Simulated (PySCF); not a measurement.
# C$_{3}$H$_{2}$FNO$_{3}$S: excited-state calculation

C$_{3}$H$_{2}$FNO$_{3}$S, SMILES N#C[C@@]1(F)CO[S@](=O)O1, computed with TDDFT PBE0/pcSseg-0, vertical, gas phase, core orbitals frozen in the response (PySCF 2.14.0).

The geometry comes from this level: GFN2-xTB. It belongs to a series of runs on one base structure; here: PBE0/pcSseg-0; 6 states; level_shift 0.2.

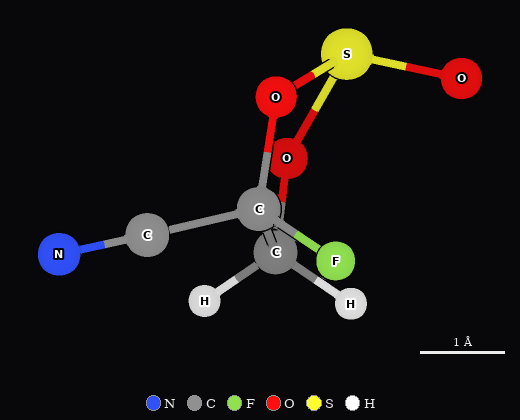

Figure 1. The structure (ball-and-stick view, seen at a tilt).

### The input
```
{"job": {"kind": "uv", "xc": "PBE0", "basis": "pcSseg-0", "nstates": 6, "ntriplets": 0, "tda": false, "scf": {"level_shift": 0.2}}, "charge": 0, "multiplicity": 1}
N     -0.945787     2.907507     0.206159
C     -0.484684     1.873226     0.341243
C      0.093181     0.532502     0.457088
F      0.191960     0.218147     1.799771
C     -0.805751    -0.543817    -0.231688
O     -0.074098    -1.025921    -1.312280
S      1.571645    -0.979000    -0.996834
O      1.890640    -2.002698    -0.062573
O      1.322471     0.481638    -0.133099
H     -1.007127    -1.334641     0.501446
H     -1.747025    -0.124272    -0.595197
```

The first line tells a small driver script what to run in PySCF; the rest is the geometry in Å.

Run on 1 CPU thread, shared host.

Run as:
```bash
OMP_NUM_THREADS=1 python <driver script> task.json out
```

### The program's output
```
final grid: 112336 points
cycle   1  E = -891.1048016182  dE =  2.346e+00  |g| = 1.287e+00  |ddm| = 4.360e+00
cycle   2  E = -890.9258791919  dE =  1.789e-01  |g| = 1.740e+00  |ddm| = 3.911e+00
cycle   3  E = -891.4596813011  dE = -5.338e-01  |g| = 3.805e-01  |ddm| = 1.461e+00
cycle   4  E = -891.4883348936  dE = -2.865e-02  |g| = 9.730e-02  |ddm| = 4.380e-01
cycle   5  E = -891.4903535609  dE = -2.019e-03  |g| = 2.645e-02  |ddm| = 1.254e-01
cycle   6  E = -891.4904921975  dE = -1.386e-04  |g| = 1.183e-02  |ddm| = 3.727e-02
cycle   7  E = -891.4905173276  dE = -2.513e-05  |g| = 4.827e-03  |ddm| = 1.302e-02
cycle   8  E = -891.4905219976  dE = -4.670e-06  |g| = 1.146e-03  |ddm| = 5.752e-03
cycle   9  E = -891.4905223189  dE = -3.213e-07  |g| = 3.698e-04  |ddm| = 1.774e-03
cycle  10  E = -891.4905223556  dE = -3.667e-08  |g| = 9.542e-05  |ddm| = 6.174e-04
cycle  11  E = -891.4905223596  dE = -4.057e-09  |g| = 4.092e-05  |ddm| = 2.345e-04
cycle  12  E = -891.4905223605  dE = -8.401e-10  |g| = 2.512e-05  |ddm| = 1.120e-04
level shift removed, Fock matrix diagonalised once more
converged SCF energy = -891.4905223605

Static polarisability (au): isotropic 50.043, principal 38.086 40.416 71.626

Singlet excitations
state   eV       nm        f      main configurations
  1   5.5357    224.0   0.01643   H->L 0.94
  2   6.2674    197.8   0.00461   H-1->L 0.90
  3   6.9661    178.0   0.00200   H-3->L 0.50, H-2->L 0.41
  4   7.2289    171.5   0.01045   H-3->L 0.32, H-2->L 0.31, H->L+2 0.19
  5   7.5612    164.0   0.01387   H-1->L+2 0.60, H->L+2 0.18
  6   7.5811    163.5   0.00531   H-5->L 0.46, H-4->L 0.12
```

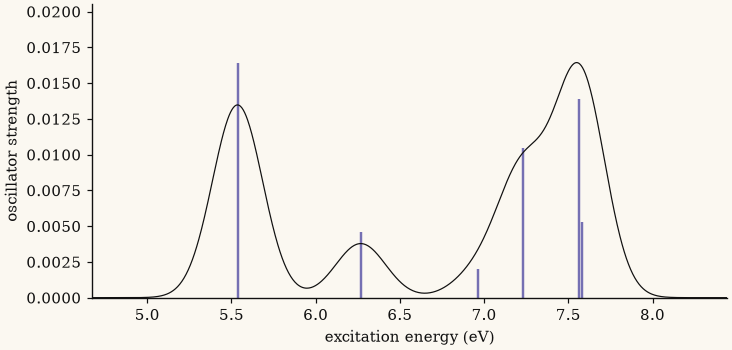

Figure 2. Computed excitations as sticks (degenerate states added up, dark ones marked on the axis), with a Gaussian envelope of 0.35 eV full width at half maximum, scaled to the tallest. Of the 6 states the lowest lies at 5.54 eV (f = 0.016); the strongest line is at 5.54 eV, or 224 nm (f = 0.016).

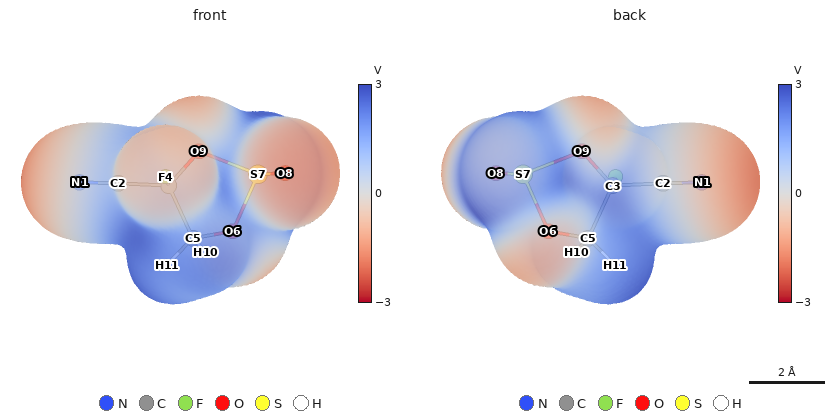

Figure 3. The electrostatic potential painted on the density surface at 0.004 e/bohr³, seen face on and from behind; the colour scale runs from red (negative) to blue (positive).

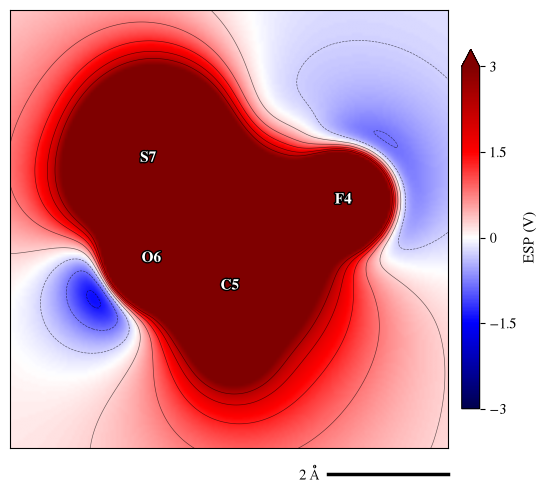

Figure 4. Molecular electrostatic potential on the plane of atoms C5, O6 and S7. Atoms in the plane: F, C, O and S.

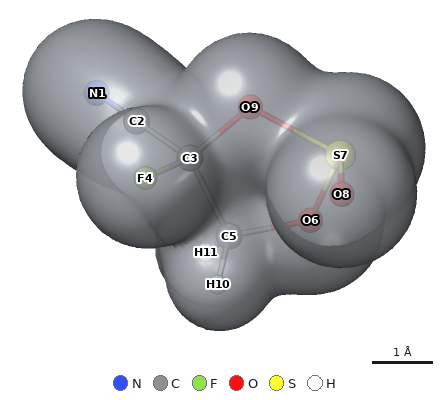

Figure 5. Isosurface of the total electron density at 0.1 e/Å³ (grey), seen at a tilt. At this value the surface is in one piece. On the grid the lowest density along these lines, outside the cores, is 3.2 e/Å³ (C–N, 1.14 Å), 1.8 e/Å³ (C–O, 1.36 Å), 1.6 e/Å³ (C–F, 1.38 Å) and 1.8 e/Å³ (S–O, 1.42 Å).

### Results in brief

- outcome: converged
- total energy: −891.490522 hartree
- HOMO: −9.47 eV
- LUMO: −2.16 eV
- dipole moment: 2.48 D
- mean polarisability: 50.04 a.u.
- lowest excitation: 5.54 eV
- wall time: 14 s
- peak memory: 0.56 GiB

### Notes

Settings chosen away from the usual ones: PBE0/pcSseg-0; 6 states; level_shift 0.2.

Hardware used: one thread of Arm Neoverse V2. The machine was shared with other jobs.
